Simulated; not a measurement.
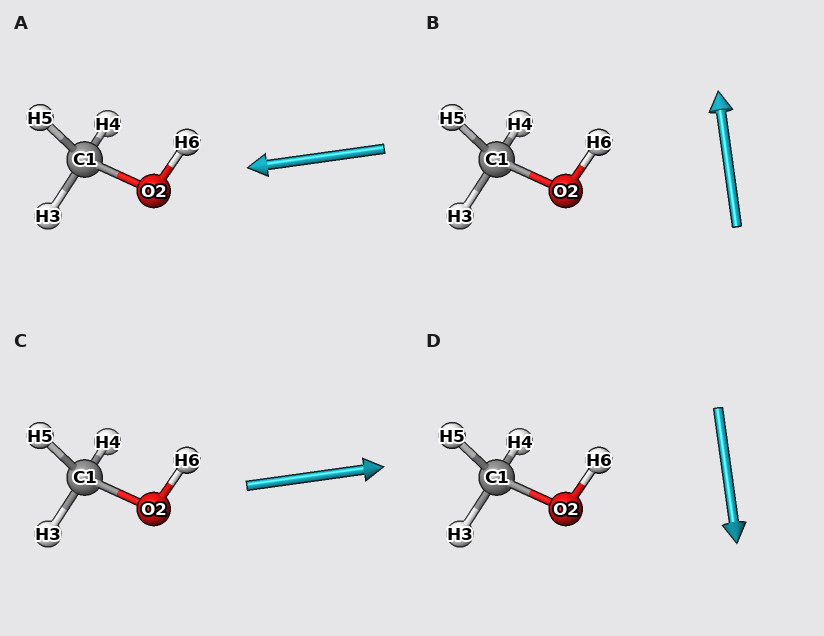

The same molecule four times, each with an arrow. The computed structure is the end point of a PBE0-D4/def2-TZVP optimisation. No frequency run is at hand to confirm it as a minimum. Method: RKS PBE0-D4/def2-TZVP.

### Which arrow points along the dipole moment, from the negative to the positive end?

B. The dipole moment is 1.67 D; it points from the side of O2, H3 to the side of H4, H5 (the outermost atoms at the two ends).

Cost: the PBE0-D4/def2-TZVP relaxation behind this (6 atoms in its input) took 4.4 s of wall time on 4 threads of Arm Neoverse V1. The host was shared, and the program was a development build.
